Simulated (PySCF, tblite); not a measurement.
# C4H11AsSSi2: geometry, infrared bands and NMR shifts, part 2 of 2

tblite 0.8.0 and PySCF 2.14.0. Atoms count from 0. Earlier steps stand in the parts before.

## (4) Nuclear shieldings: PBE0/pcSseg-1

Job settings and geometry (Å):

```
{"job": {"kind": "nmr", "xc": "PBE0", "basis": "pcSseg-1"}, "charge": 0, "multiplicity": 1}
C      3.425759    -0.277099    -1.226703
C      2.595319    -0.038377    -0.069220
C      1.920094     0.161974     0.910199
Si     0.787847     0.476186     2.329950
S     -0.972167     1.469780     1.592619
Si    -1.379131     0.431559    -0.269323
C     -3.225791     0.743921    -0.606516
As    -0.788725    -1.832828    -0.240596
H      4.080120     0.577529    -1.398174
H      2.798652    -0.427735    -2.105864
H      4.035726    -1.166351    -1.069430
H      0.373691    -0.811261     2.899185
H      1.347031     1.413076     3.291848
H     -0.578322     1.151940    -1.275883
H     -3.499176     0.346738    -1.580494
H     -3.463845     1.802848    -0.592502
H     -3.847251     0.256676     0.141236
H     -1.692765    -2.092662    -1.413922
H     -1.926870    -2.176665     0.676128
```

Level: GIAO PBE0/pcSseg-1 NMR shielding, non-relativistic, gas phase.

Output:

```text
coarse grid: 74384 points
cycle   1  E = -3370.8921069508  dE = -2.297e-01  |g| = 8.281e-01  |ddm| = 4.317e+00
cycle   2  E = -3370.8836563146  dE =  8.451e-03  |g| = 7.011e-01  |ddm| = 1.274e+00
cycle   3  E = -3370.9672208510  dE = -8.356e-02  |g| = 1.618e-01  |ddm| = 7.867e-01
cycle   4  E = -3370.9713105143  dE = -4.090e-03  |g| = 1.009e-01  |ddm| = 1.997e-01
cycle   5  E = -3370.9738190056  dE = -2.508e-03  |g| = 1.580e-02  |ddm| = 8.156e-02
cycle   6  E = -3370.9738887251  dE = -6.972e-05  |g| = 3.736e-03  |ddm| = 2.485e-02
cycle   7  E = -3370.9738928853  dE = -4.160e-06  |g| = 8.818e-04  |ddm| = 6.045e-03
final grid: 152600 points
cycle   8  E = -3370.9739061799  dE = -3.621e-08  |g| = 8.979e-04  |ddm| = 3.475e-03
cycle   9  E = -3370.9739061181  dE =  6.180e-08  |g| = 9.986e-04  |ddm| = 2.615e-03
cycle  10  E = -3370.9739063996  dE = -2.815e-07  |g| = 1.559e-04  |ddm| = 1.405e-03
cycle  11  E = -3370.9739064056  dE = -5.975e-09  |g| = 3.457e-05  |ddm| = 1.373e-04
cycle  12  E = -3370.9739064059  dE = -3.074e-10  |g| = 6.066e-06  |ddm| = 3.884e-05
converged SCF energy = -3370.9739064059

GIAO shielding tensors (ppm)
atom      isotropic    diamagn.    paramagn.     s11        s22        s33       span
  0 C      180.767     251.206     -70.439    171.769    173.146    197.385     25.616
  1 C       67.674     273.305    -205.632    -27.284    -18.689    248.994    276.277
  2 C      103.942     261.952    -158.009     19.578     25.972    266.277    246.698
  3 Si     408.616     881.501    -472.885    383.482    404.315    438.051     54.569
  4 S      777.881    1062.060    -284.179    701.737    802.428    829.478    127.741
  5 Si     343.036     881.976    -538.941    299.617    357.512    371.979     72.362
  6 C      179.139     254.055     -74.917    168.003    177.175    192.240     24.237
  7 As    1939.352    2881.584    -942.232   1799.875   1995.494   2022.687    222.811
  8 H       29.575      25.793       3.782     24.401     27.365     36.958     12.557
  9 H       29.630      33.071      -3.441     24.095     29.665     35.130     11.035
 10 H       29.590      25.957       3.633     24.707     27.440     36.624     11.917
 11 H       26.582      30.487      -3.905     23.553     24.602     31.590      8.036
 12 H       26.703      28.320      -1.617     22.207     24.361     33.541     11.334
 13 H       26.126      32.851      -6.726     23.200     24.257     30.920      7.721
 14 H       31.288      30.564       0.724     26.296     29.010     38.558     12.262
 15 H       30.834      30.014       0.820     25.448     28.398     38.656     13.207
 16 H       31.008      30.460       0.548     27.172     29.316     36.536      9.364
 17 H       29.917      31.965      -2.048     22.679     24.538     42.533     19.853
 18 H       29.870      31.906      -2.036     23.002     24.932     41.676     18.674
```

Run time: 2.1 min. Hardware: 1 thread of Arm Neoverse N1, shared host; peak memory 1.1 GiB.

Shifts follow as δ = σ(reference) − σ, with reference shieldings (ppm) from runs at the same level and on the same kind of geometry: 1H TMS 31.72, 13C TMS 186.9, 29Si TMS 349.2, 33S CS2 504, 75As AsH3 1989. The references are single molecules in the gas phase. Shifts against hydride references such as AlH4− lie on their own scale. Atoms listed in one row are averaged.

| atoms | environment | σ (ppm) | δ (ppm) |
| --- | --- | --- | --- |
| C1 | alkyne carbon | 67.7 | 119.3 |
| C2 | alkyne carbon | 103.9 | 83.0 |
| C6 | methyl carbon bonded to Si | 179.1 | 7.8 |
| C0 | propargylic methyl carbon | 180.8 | 6.2 |
| H13 | hydrogen on a silicon bonded to C, As, S | 26.13 | 5.59 |
| H11 | hydrogen on a silicon bonded to C, S | 26.58 | 5.14 |
| H12 | hydrogen on a silicon bonded to C, S | 26.70 | 5.01 |
| H8, H9, H10 | hydrogen on a propargylic methyl carbon | 29.60 | 2.12 |
| H17, H18 | hydrogen on an arsenic bonded to Si | 29.89 | 1.82 |
| H14, H15, H16 | hydrogen on a methyl carbon bonded to Si | 31.04 | 0.67 |
| Si5 | silicon bonded to C, As, S, H | 343.0 | 6.1 |
| Si3 | silicon bonded to C, S, 2 H | 408.6 | -59.5 |
| S4 | sulfur bonded to 2 Si | 778 | -274 |
| As7 | arsenic bonded to Si, 2 H | 1939 | 49 |

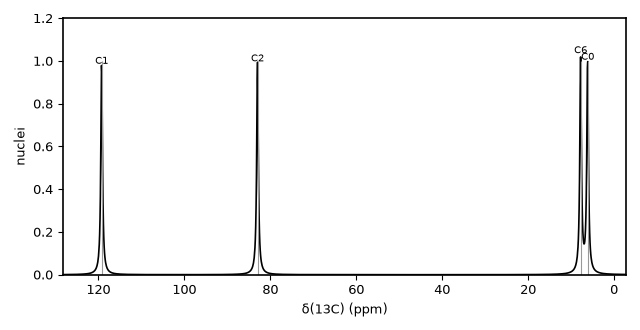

13C lines at the computed shifts, without couplings. Lines are broadened to a width of 0.45 ppm (Lorentzian).

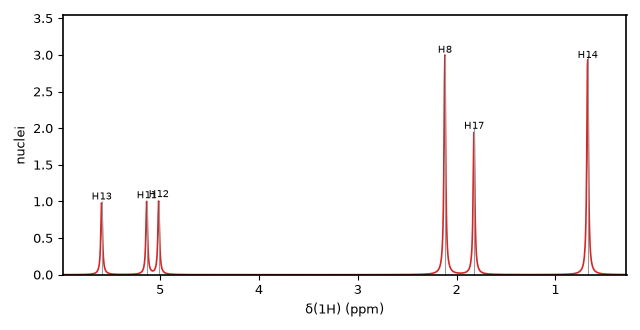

1H lines at the computed shifts, without couplings. Lines are broadened to a width of 0.02 ppm (Lorentzian).

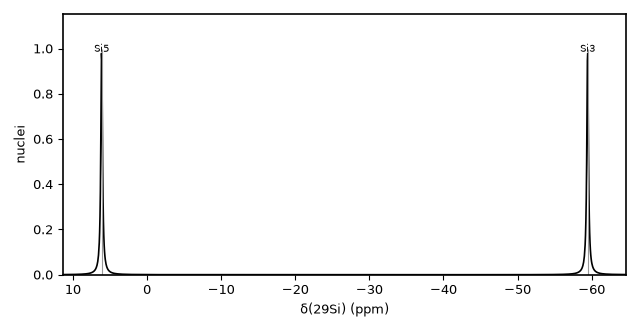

29Si lines at the computed shifts, without couplings. Lines are broadened to a width of 0.26 ppm (Lorentzian).

Charges from the same density, by scheme (e):

| atoms | Mulliken | IAO | Hirshfeld | ESP fit |
| --- | --- | --- | --- | --- |
| C0 | -0.16 | -0.44 | -0.09 | -0.63 |
| C1 | -0.11 | 0.02 | -0.01 | 0.29 |
| C2 | -0.44 | -0.40 | -0.19 | -0.50 |
| Si3 | 0.62 | 0.72 | 0.32 | 0.47 |
| S4 | -0.54 | -0.44 | -0.19 | -0.42 |
| Si5 | 0.66 | 0.65 | 0.27 | 0.62 |
| C6 | -0.61 | -0.71 | -0.21 | -0.82 |
| As7 | -0.34 | -0.04 | 0.05 | -0.21 |

IAO charges:

C0 -0.44; C1 0.02; C2 -0.40; Si3 0.72; S4 -0.44; Si5 0.65; C6 -0.71; As7 -0.04; H8 0.18; H9 0.18; H10 0.18; H11 -0.12; H12 -0.10; H13 -0.12; H14 0.16; H15 0.16; H16 0.16; H17 -0.02; H18 -0.02

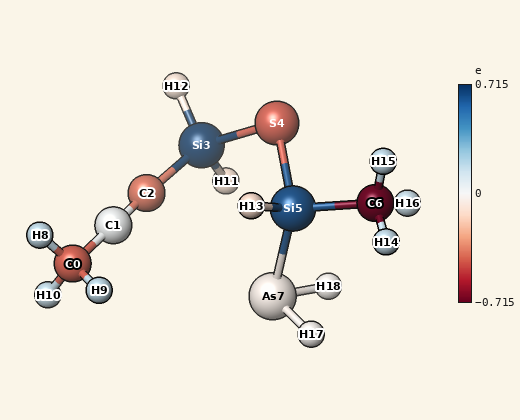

IAO charges, as colours on the atoms.

Mayer bond orders: C0–C1 1.18, C1–C2 2.53, C2–Si3 0.99, Si3–S4 0.94, S4–Si5 0.93, Si5–C6 0.96, Si5–As7 0.93.

The fields below are evaluated on a grid from the run's orbitals.

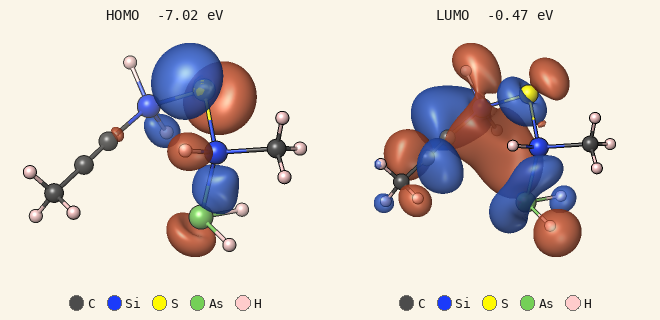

PBE0/pcSseg-1 orbitals near the gap, drawn at the value that encloses 70 % of each; the two colours are the two signs.

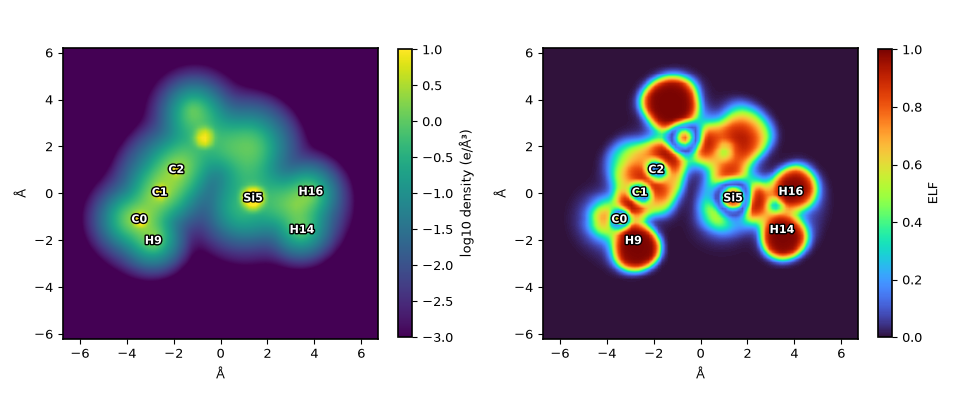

Density (left) and ELF (right) in a plane through or near 7 of the atoms.

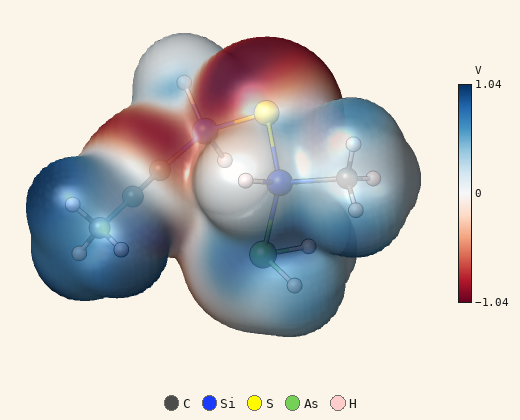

The potential that a unit positive charge feels on the 0.002 e/bohr³ surface, from -1.02 V near S4 to 1.04 V near H9.

## (5) What came out

This closing draws on all 2 parts.

| quantity | value |
| --- | --- |
| strongest single infrared mode (GFN2-xTB) | 1900 cm⁻¹, 755 km/mol |
| zero-point energy (GFN2-xTB) | 78.1 kcal/mol |
| 13C shifts against TMS (PBE0/pcSseg-1) | 119.3, 83.0, 7.8, 6.2 ppm |
| 1H shifts against TMS (PBE0/pcSseg-1, means over atoms taken as alike) | 5.59, 5.14, 5.01, 2.12, 1.82, 0.67 ppm |
| 29Si shifts against TMS (PBE0/pcSseg-1) | 6.1, -59.5 ppm |
| 33S shifts against CS2 (PBE0/pcSseg-1) | -274 ppm |
| 75As shifts against AsH3 (PBE0/pcSseg-1) | 49 ppm |
| surface potential, least and greatest | -1.02 V and 1.04 V |

The optimisation took 260 steps and gained 0.290 eV; among the close pairs (by a distance rule), As7–H17 changed most, from 1.573 to 1.504 Å. No mode is imaginary among the 51: a minimum at this level. The strongest single mode, at 1900 cm⁻¹, moves mainly H17. Unscaled tight-binding wavenumbers are off by several per cent, some by more. Its intensities can rank the bands wrongly. At PBE0/pcSseg-1: The largest span, 276 ppm, is at C1, where the paramagnetic term is -206 ppm. By nearest atom (PBE0/pcSseg-1), the HOMO sits on S4 67 %; As7 10 % and the LUMO on C1, C2 about 14 % each; Si3 13 %. Spin-orbit coupling is left out, which matters for shieldings and couplings at and beside the heavy atoms.
